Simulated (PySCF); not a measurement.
```xyz
5
charge 0, multiplicity 1
B    -0.2234   -0.8027    0.2943
Zn    0.3001    1.0839   -0.3999
H    -1.2594   -1.0213    0.8591
H     0.4855   -1.7619    0.1627
H     0.6920    2.4987   -0.9207
```

Describe the molecule in this file.

The molecule is BH3Zn. As SMILES it reads `[BH2][ZnH]`. Among its groups: B–H bond. The point group is C2v. All atoms lie on one plane. Coordination: 1 B trigonal planar; 1 Zn linear.

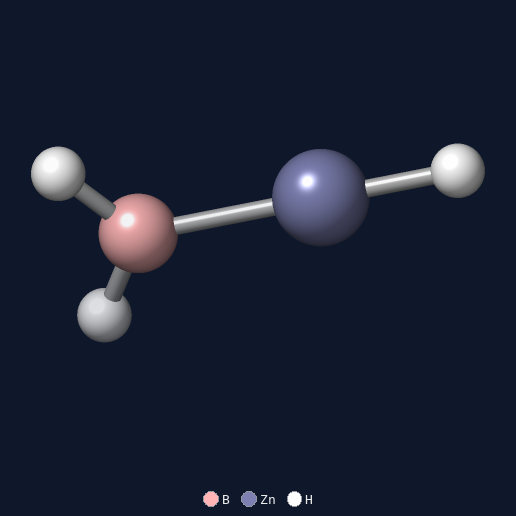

(Drawn from a calculation with PySCF.)

Time and hardware: the PySCF run behind this (5 atoms in its input) took 52 s on 2 threads of Intel Xeon at 2.6 GHz. The host was shared with other jobs.
